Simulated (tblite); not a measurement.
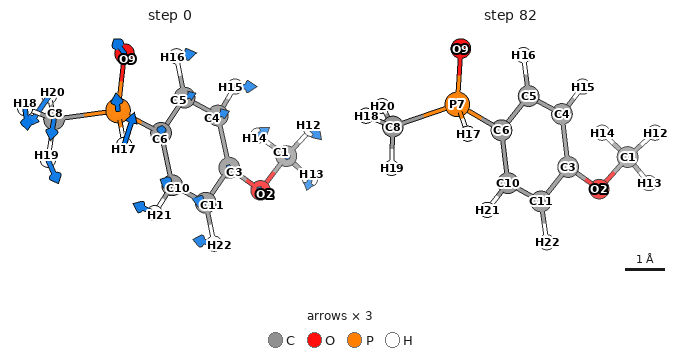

The structure of C₈H₁₁O₂P before (left) and after (right) a relaxation, at one scale. The blue arrows give the displacements, 3 times their true length.

The picture is a ball-and-stick view, seen from a free direction.

Level of theory: tblite 0.8.0, GFN2-xTB geometry optimisation, gas phase. 

Question: Describe what moved and what it gained.

Answer: The energy falls by 6.23 kcal/mol in 82 geometry steps. The largest move after the best rigid fit is that of H20, 0.35 Å. By element the largest moves are H 0.35 Å, O 0.26 Å, C 0.22 Å, P 0.19 Å. Near-neighbour distances that change, for instance: P7–O9 1.517 → 1.464 Å, C6–P7 1.777 → 1.805 Å, C1–O2 1.435 → 1.408 Å, C10–C11 1.399 → 1.375 Å. Bond angles that change, for instance: C8–P7–O9 107.5° → 113.8°, C8–P7–H17 108.7° → 102.7°, P7–C8–H20 110.5° → 107.5°.

Time and hardware: the GFN2-xTB geometry optimisation behind this (22 atoms in its input) took 0.79 s of wall time on one thread of Arm Neoverse V1, with a peak memory of 0.18 GiB. The host was shared, so the time is rough.
